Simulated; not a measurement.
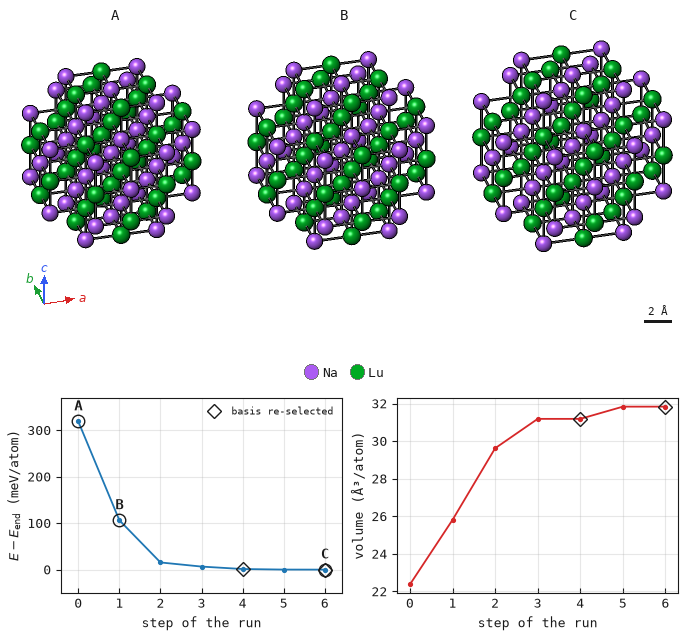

Frames of a relaxation of crystalline NaLu (a generated structure, set up in Fm-3m) (coarse preliminary run), marked on the history of the run. A ball-and-stick model of the conventional cell (4 times the calculation's cell), seen from a free direction. Lengths and directions refer to the drawn axes.

These are results of DFT PBE, scalar-relativistic, plane waves, PAW, not measurements.

Input
```yaml
crystal:
  lattice:
    - [0.0, 2.8178793, 2.8178793]
    - [2.8178793, 0.0, 2.8178793]
    - [2.8178793, 2.8178793, 0.0]
  atoms:
    - { symbol: Na, position: [0.5, 0.5, 0.5] }
    - { symbol: Lu, position: [0.0, 0.0, 0.0] }
basis:
  ecutwfc: 420
kpoints:
  mp_grid: { grid: [6, 6, 6] }
hamiltonian:
  xc: pbe
scf:
  occupations: { method: gaussian, width: 0.1 }
  lower_state_search: "off"
output:
  forces: true
  stress: true
  eigenvalues: true
relax:
  adjacent_minimum: "off"
  f_tol: 0.04
  max_steps: 70
  cell: { stress_tol: 0.4 }
```

Launched with:
```bash
dft run input.yaml --threads 1 --pin off --max-ram 2048MiB --backend cpu --events-out ev --progress --plain --runs-dir out
```

**Describe the path.**

No atom moves by more than 0.005 Å relative to the cell. The volume changes by +42.3 %, with a = b = c 5.636 → 6.339 Å (+12.5 %). Near-neighbour distances that change, for instance: Na1–Lu2 2.818 → 3.169 Å. The space group stays Fm-3m (No. 225). Over 4 accepted moves (6 points after the start) the energy falls by 319 meV per atom. All forces vanish by symmetry, so only the cell relaxes. The pressure goes from 14.17 to 0.10 GPa. The SCF was repeated twice at an unchanged geometry on a basis and grid sized afresh for the cell, which shifted the energy by 5.3 meV per atom at most. Energy changes below include the shifts from bases selected anew. From step 0 to 1: volume +15.3 %, energy −213 meV per atom. From step 1 to 6: volume +23.3 %, energy −106 meV per atom.

The PBE cell relaxation behind this (2 atoms in its input) took 15 s of wall time on one thread of AMD EPYC 7R43 (Zen 3), with a peak memory of 0.38 GiB. The host was shared, so the time is rough. The program was a development build.
